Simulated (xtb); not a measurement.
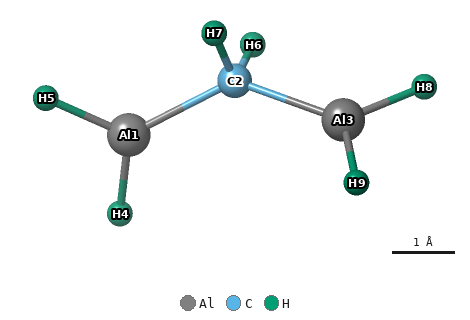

Figure 1. The structure as given in the input (ball-and-stick view, seen at a tilt; atoms are numbered from 1 in the order of the input). Sticks mark near contacts.

**Frequency calculation, with input and output: CH6Al2**

- system: CH6Al2
- method: GFN2-xTB (xtb 6.7.1)

The geometry was optimised with GFN2-xTB.

**Log**
```
* xtb version 6.7.1
   ID    Z sym.   atoms
    1   13 al     1, 3
    2    6 c      2
    3    1 h      4-9

           -------------------------------------------------
          |                Calculation Setup                |
           -------------------------------------------------

          program call               : xtb struc.tmol --input detailed.inp --hess --gfn 2
          coordinate file            : struc.tmol
          omp threads                :                     1

           -------------------------------------------------
          |                 G F N 2 - x T B                 |
           -------------------------------------------------

      * Hamiltonian:
        H0-scaling (s, p, d)           1.850000    2.230000    2.230000
        zeta-weighting                 0.500000
      * Dispersion:
        s8                             2.700000
        a1                             0.520000
        a2                             5.000000
        s9                             5.000000
      * Repulsion:
        kExp                           1.500000    1.000000
        rExp                           1.000000
      * Coulomb:
        alpha                          2.000000
        third order                    shell-resolved
        anisotropic                    true
        a3                             3.000000
        a5                             4.000000
        cn-shift                       1.200000
        cn-exp                         4.000000
        max-rad                        5.000000

          ...................................................
          :                      SETUP                      :
          :.................................................:
          :  # basis functions                  30          :
          :  # atomic orbitals                  28          :
          :  # shells                           14          :
          :  # electrons                        16          :
          :  max. iterations                   250          :
          :  Hamiltonian                  GFN2-xTB          :
          :  restarted?                      false          :
          :  GBSA solvation                  false          :
          :  PC potential                    false          :
          :  electronic temp.          300.0000000     K    :
          :  accuracy                    1.0000000          :
          :  -> integral cutoff          0.2500000E+02      :
          :  -> integral neglect         0.1000000E-07      :
          :  -> SCF convergence          0.1000000E-05 Eh   :
          :  -> wf. convergence          0.1000000E-03 e    :
          :  Broyden damping             0.4000000          :
          :  net charge                          0          :
          :  unpaired electrons                  0          :
          ...................................................

 iter      E             dE          RMSdq      gap      omega  full diag
   1     -7.2618563 -0.726186E+01  0.229E+01    3.92       0.0  T
   2     -7.3512769 -0.894206E-01  0.146E+01    4.09       1.0  T
   3     -7.2612295  0.900475E-01  0.603E+00    3.45       1.0  T
   4     -7.3612464 -0.100017E+00  0.302E+00    4.30       1.0  T
   5     -7.3760486 -0.148021E-01  0.101E+00    4.28       1.0  T
   6     -7.3766528 -0.604191E-03  0.521E-01    4.12       1.0  T
   7     -7.3772251 -0.572376E-03  0.123E-01    4.18       1.0  T
   8     -7.3772465 -0.214195E-04  0.514E-02    4.17       1.0  T
   9     -7.3772480 -0.140584E-05  0.174E-02    4.17       1.9  T
  10     -7.3772482 -0.260205E-06  0.158E-03    4.17      21.0  T
  11     -7.3772482 -0.821287E-09  0.553E-04    4.17      60.3  T
  12     -7.3772482 -0.209503E-09  0.241E-04    4.17     138.5  T

   *** convergence criteria satisfied after 12 iterations ***

         #    Occupation            Energy/Eh            Energy/eV
      -------------------------------------------------------------
         1        2.0000           -0.5774973             -15.7145
         2        2.0000           -0.5029866             -13.6870
         3        2.0000           -0.4915788             -13.3765
         4        2.0000           -0.4713319             -12.8256
         5        2.0000           -0.4141314             -11.2691
         6        2.0000           -0.4085117             -11.1162
         7        2.0000           -0.4068668             -11.0714
         8        2.0000           -0.3789013             -10.3104 (HOMO)
         9                         -0.2257497              -6.1430 (LUMO)
        10                         -0.2216399              -6.0311
        11                         -0.2013265              -5.4784
        12                         -0.1983192              -5.3965
        13                         -0.1725118              -4.6943
       ...                                ...                  ...
        28                          1.1035902              30.0302
      -------------------------------------------------------------
                  HL-Gap            0.1531516 Eh            4.1675 eV
             Fermi-level           -0.3023255 Eh           -8.2267 eV

 SCC (total)                   0 d,  0 h,  0 min,  0.007 sec
 SCC setup                      ...        0 min,  0.000 sec (  2.292%)
 Dispersion                     ...        0 min,  0.000 sec (  0.800%)
 classical contributions        ...        0 min,  0.000 sec (  0.280%)
 integral evaluation            ...        0 min,  0.001 sec ( 14.833%)
 iterations                     ...        0 min,  0.004 sec ( 53.370%)
 molecular gradient             ...        0 min,  0.002 sec ( 26.274%)
 printout                       ...        0 min,  0.000 sec (  1.897%)

         :::::::::::::::::::::::::::::::::::::::::::::::::::::
         ::                     SUMMARY                     ::
         :::::::::::::::::::::::::::::::::::::::::::::::::::::
         :: total energy              -7.305027803033 Eh    ::
         :: gradient norm              0.000021422344 Eh/a0 ::
         :: HOMO-LUMO gap              4.167466268315 eV    ::
         ::.................................................::
         :: SCC energy                -7.377246780928 Eh    ::
         :: -> isotropic ES            0.051488092679 Eh    ::
         :: -> anisotropic ES          0.008059602732 Eh    ::
         :: -> anisotropic XC         -0.014127342873 Eh    ::
         :: -> dispersion             -0.004102725519 Eh    ::
         :: repulsion energy           0.072218977895 Eh    ::
         :: add. restraining           0.000000000000 Eh    ::
         :: total charge              -0.000000000000 e     ::
         :::::::::::::::::::::::::::::::::::::::::::::::::::::

           -------------------------------------------------
          |                Numerical Hessian                |
           -------------------------------------------------
step length          :   0.00500
SCC accuracy         :   0.00500
Hessian scale factor :   1.00000
frozen atoms in %    :   0.00000    0
RMS gradient         :   0.00002
estimated CPU  time      0.01 min

writing file <hessian>.

 projected vibrational frequencies (cm⁻¹)
eigval :       -0.00    -0.00    -0.00     0.00     0.00     0.00
eigval :       31.57    69.69   102.94   212.10   353.53   411.03
eigval :      453.02   595.51   616.84   690.84   748.26   753.33
eigval :      794.85   844.89  1323.79  1747.24  1749.94  1758.77
eigval :     1766.49  2695.68  2705.47
           -------------------------------------------------
          |                Property Printout                |
           -------------------------------------------------

    * Orbital Energies and Occupations

         #    Occupation            Energy/Eh            Energy/eV
      -------------------------------------------------------------
         1        2.0000           -0.5774949             -15.7144
         2        2.0000           -0.5029846             -13.6869
         3        2.0000           -0.4915770             -13.3765
         4        2.0000           -0.4713299             -12.8255
         5        2.0000           -0.4141301             -11.2691
         6        2.0000           -0.4085113             -11.1162
         7        2.0000           -0.4068660             -11.0714
         8        2.0000           -0.3788996             -10.3104 (HOMO)
         9                         -0.2257480              -6.1429 (LUMO)
        10                         -0.2216388              -6.0311
        11                         -0.2013256              -5.4783
        12                         -0.1983178              -5.3965
        13                         -0.1725108              -4.6943
        14                         -0.1685260              -4.5858
        15                         -0.1586909              -4.3182
        16                         -0.1243148              -3.3828
        17                         -0.1192669              -3.2454
        18                         -0.0949266              -2.5831
        19                         -0.0595996              -1.6218
       ...                                ...                  ...
        28                          1.1035910              30.0302
      -------------------------------------------------------------
                  HL-Gap            0.1531516 Eh            4.1675 eV
             Fermi-level           -0.3023238 Eh           -8.2266 eV

     #   Z          covCN         q      C6AA      α(0)
     1  13 al       2.609     0.364    94.206    19.836
     2   6 c        3.515    -0.268    27.709     7.772
     3  13 al       2.609     0.364    94.206    19.836
     4   1 h        0.880    -0.156     8.059     4.444
     5   1 h        0.880    -0.161     8.297     4.509
     6   1 h        0.923     0.087     1.909     2.161
     7   1 h        0.923     0.087     1.909     2.161
     8   1 h        0.880    -0.161     8.298     4.510
     9   1 h        0.880    -0.156     8.058     4.444

 Mol. C6AA /au·bohr⁶  :       1475.644444
 Mol. C8AA /au·bohr⁸  :      70221.749488
 Mol. α(0) /au        :         69.671009

Wiberg/Mayer (AO) data.
largest (>0.10) Wiberg bond orders for each atom

 ---------------------------------------------------------------------------
     #   Z sym  total        # sym  WBO       # sym  WBO       # sym  WBO
 ---------------------------------------------------------------------------
     1  13 al   3.159 --     2 c    1.034     4 h    0.893     5 h    0.891
                             3 al   0.165
     2   6 c    3.873 --     1 al   1.034     3 al   1.034     7 h    0.825
                             6 h    0.825
     3  13 al   3.159 --     2 c    1.034     9 h    0.893     8 h    0.891
                             1 al   0.165
     4   1 h    0.975 --     1 al   0.893
     5   1 h    0.973 --     1 al   0.891
     6   1 h    0.992 --     2 c    0.825
     7   1 h    0.992 --     2 c    0.825
     8   1 h    0.973 --     3 al   0.891
     9   1 h    0.975 --     3 al   0.893
 ---------------------------------------------------------------------------

Topologies differ in total number of bonds
Writing topology from bond orders to xtbtopo.mol

molecular dipole:
                 x           y           z       tot (Debye)
 q only:        0.403       0.041      -0.130
   full:        0.557       0.056      -0.179       1.494
molecular quadrupole (traceless):
                xx          xy          yy          xz          yz          zz
 q only:        2.060       1.716      -1.389      -1.499       4.043      -0.672
  q+dip:        2.129       1.468      -1.250      -1.506       3.302      -0.880
   full:        3.302       3.121      -3.579      -2.014       7.237       0.277

           -------------------------------------------------
          |               Frequency Printout                |
           -------------------------------------------------
 projected vibrational frequencies (cm⁻¹)
Molecule has the following symmetry elements: (C2)
It seems to be the C2 point group
eigval :       -0.00    -0.00    -0.00     0.00     0.00     0.00
eigval :       31.57    69.69   102.94   212.10   353.53   411.03
eigval :      453.02   595.51   616.84   690.84   748.26   753.33
eigval :      794.85   844.89  1323.79  1747.24  1749.94  1758.77
eigval :     1766.49  2695.68  2705.47
 reduced masses (amu)
   1:  8.50   2: 22.35   3: 21.33   4: 20.73   5: 22.14   6: 22.96   7:  3.42   8: 14.19
   9:  2.12  10:  2.57  11:  6.02  12:  4.54  13: 15.48  14:  5.01  15:  5.15  16:  8.18
  17:  2.89  18:  2.44  19:  3.61  20:  9.14  21:  1.94  22:  2.00  23:  2.15  24:  1.91
  25:  1.82  26:  1.95  27:  1.51
 IR intensities (km·mol⁻¹)
   1:  4.46   2:  0.03   3:  0.61   4:  0.45   5:  0.05   6:  0.07   7:  2.44   8:  3.99
   9:  0.06  10:  2.11  11: 25.46  12: 31.00  13:  1.36  14:202.80  15:273.93  16: 21.82
  17: 27.09  18:636.02  19:120.35  20:472.82  21:  0.89  22:595.93  23:194.98  24:298.25
  25:247.88  26: 31.90  27: 13.64
 Raman intensities (Ä⁴*amu⁻¹)
   1:  0.00   2:  0.00   3:  0.00   4:  0.00   5:  0.00   6:  0.00   7:  0.00   8:  0.00
   9:  0.00  10:  0.00  11:  0.00  12:  0.00  13:  0.00  14:  0.00  15:  0.00  16:  0.00
  17:  0.00  18:  0.00  19:  0.00  20:  0.00  21:  0.00  22:  0.00  23:  0.00  24:  0.00
  25:  0.00  26:  0.00  27:  0.00
 output can be read by thermo (or use thermo option).
 writing <g98.out> molden fake output.
 recommended (thermochemical) frequency scaling factor: 1.0
           -------------------------------------------------
          |             Thermodynamic Functions             |
           -------------------------------------------------

c2  symmetry found (for desy threshold:  0.10E+00) used in thermo

          ...................................................
          :                      SETUP                      :
          :.................................................:
          :  # frequencies                          21      :
          :  # imaginary freq.                       0      :
          :  linear?                             false      :
          :  only rotor calc.                    false      :
          :  symmetry                               c2      :
          :  rotational number                       2      :
          :  scaling factor                  1.0000000      :
          :  rotor cutoff                   50.0000000 cm⁻¹ :
          :  imag. cutoff                  -20.0000000 cm⁻¹ :
          :.................................................:

    mode    ω/cm⁻¹     T·S(HO)/kcal·mol⁻¹    T·S(FR)/kcal·mol⁻¹   T·S(vib)
   ------------------------------------------------------------------------
       1     31.57    -1.70784 ( 13.72%)    -1.19171 ( 86.28%)    -1.26251
       2     69.69    -1.24094 ( 79.05%)    -0.95773 ( 20.95%)    -1.18161
       3    102.94    -1.01308 ( 94.73%)    -0.84231 (  5.27%)    -1.00408
       4    212.10    -0.60391 ( 99.69%)    -0.62831 (  0.31%)    -0.60398
   ------------------------------------------------------------------------

   temp. (K)  partition function   enthalpy   heat capacity  entropy
                                   cal/mol     cal/K/mol   cal/K/mol   J/K/mol
 298.15  VIB   201.                 2910.158     16.830     18.577
         ROT  0.355E+05              888.752      2.981     23.801
         INT  0.713E+07             3798.911     19.811     42.378
         TR   0.591E+27             1481.254      4.968     38.722
         TOT                        5280.1644    24.7794    81.1000   339.3226

       T/K    H(0)-H(T)+PV         H(T)/Eh          T*S/Eh         G(T)/Eh
   ------------------------------------------------------------------------
    298.15    0.841448E-02    0.549478E-01    0.385332E-01    0.164146E-01
   ------------------------------------------------------------------------

         :::::::::::::::::::::::::::::::::::::::::::::::::::::
         ::                  THERMODYNAMIC                  ::
         :::::::::::::::::::::::::::::::::::::::::::::::::::::
         :: total free energy          -7.288613231550 Eh   ::
         ::.................................................::
         :: total energy               -7.305027803070 Eh   ::
         :: zero point energy           0.046533342998 Eh   ::
         :: G(RRHO) w/o ZPVE           -0.030118771478 Eh   ::
         :: G(RRHO) contrib.            0.016414571520 Eh   ::
         :::::::::::::::::::::::::::::::::::::::::::::::::::::

           -------------------------------------------------
          | TOTAL ENERGY               -7.305027803070 Eh   |
          | TOTAL ENTHALPY             -7.250079982450 Eh   |
          | TOTAL FREE ENERGY          -7.288613231550 Eh   |
          | GRADIENT NORM               0.000021385726 Eh/α |
          | HOMO-LUMO GAP               4.167466255361 eV   |
           -------------------------------------------------

------------------------------------------------------------------------
------------------------------------------------------------------------
 total:
 *  cpu-time:     0 d,  0 h,  0 min,  0.412 sec
 * ratio c/w:     0.997 speedup
 SCF:
 *  cpu-time:     0 d,  0 h,  0 min,  0.007 sec
 * ratio c/w:     1.000 speedup
 analytical hessian:
 *  cpu-time:     0 d,  0 h,  0 min,  0.389 sec
 * ratio c/w:     0.996 speedup
```

**File vibspectrum**
```
$vibrational spectrum
#  mode     symmetry     wave number   IR intensity    selection rules
#                         cm**(-1)      (km*mol⁻¹)        IR
     1                      -0.00         0.00000          -
     2                      -0.00         0.00000          -
     3                      -0.00         0.00000          -
     4                       0.00         0.00000          -
     5                       0.00         0.00000          -
     6                       0.00         0.00000          -
     7        a             31.57         2.44032         YES
     8        a             69.69         3.99186         YES
     9        a            102.94         0.05612         YES
    10        a            212.10         2.10825         YES
    11        a            353.53        25.45589         YES
    12        a            411.03        31.00127         YES
    13        a            453.02         1.36260         YES
    14        a            595.51       202.79993         YES
    15        a            616.84       273.93097         YES
    16        a            690.84        21.81994         YES
    17        a            748.26        27.09238         YES
    18        a            753.33       636.01579         YES
    19        a            794.85       120.35434         YES
    20        a            844.89       472.82022         YES
    21        a           1323.79         0.89188         YES
    22        a           1747.24       595.93248         YES
    23        a           1749.94       194.97666         YES
    24        a           1758.77       298.24530         YES
    25        a           1766.49       247.88363         YES
    26        a           2695.68        31.90189         YES
    27        a           2705.47        13.64063         YES
$end
```

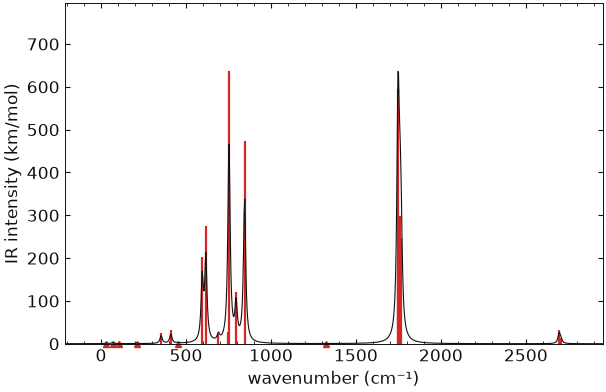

Figure 2. Harmonic infrared spectrum, unscaled: sticks (degenerate modes added up, dark ones marked on the axis) with a Lorentzian envelope of 16 cm⁻¹ full width, scaled to the tallest stick. 21 modes from 32 to 2705 cm⁻¹, none imaginary. The strongest line is at 753 cm⁻¹ (636 km/mol).

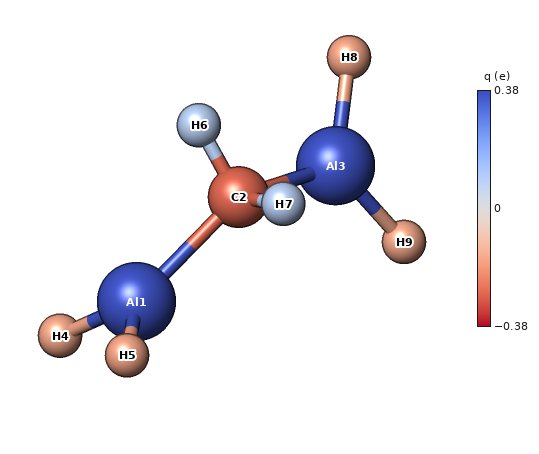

Figure 3. Mulliken charges, as the colour of each atom (ball-and-stick view, seen at a tilt; atoms are numbered from 1 in the order of the input). By element: Al +0.36, C −0.27 and H −0.16 to +0.09 e.

This output came from the following input.

**Input file (struc.tmol)**
```
$coord
     -1.530848236298      2.056570044169     -2.395511321882  al
      0.874489661432      0.088495874416     -0.281172350083  c
      0.538553048257     -2.156442069855      2.714969523250  al
     -4.075610127503      1.051556999309     -3.447975389731  h
     -0.914703033364      4.821579515199     -3.164100731290  h
      1.928200948523     -1.144928367127     -1.623898350675  h
      2.266272952219      1.567962457386      0.274274849728  h
      1.975179539981     -4.713808434312      2.823061857578  h
     -1.061534753247     -1.570986019185      5.100408604887  h
$end
```

**File .CHRG**
```
0
```

**File .UHF**
```
0
```

**File detailed.inp**
```
$hess
   sccacc=0.005
$end
```

Launch command:
```bash
xtb struc.tmol --input detailed.inp --hess --gfn 2 > xtb.out 2> xtb.err
```

**Key numbers**

| quantity | value |
| --- | --- |
| outcome | converged |
| electrons treated | 16 |
| total energy | −7.305028 hartree |
| dispersion energy | −0.004103 hartree |
| basis functions | 30 |
| HOMO | −10.31 eV |
| LUMO | −6.14 eV |
| zero-point energy | 0.046533 hartree |
| dipole moment | 1.49 D |
| wavenumbers, lowest and highest | 32 and 2705 cm⁻¹ |
| hardware | 1 thread of Intel Xeon @ 2.50GHz (Skylake/Cascade Lake), 189 GiB of memory available, shared host |
| peak memory | 0.072 GiB |
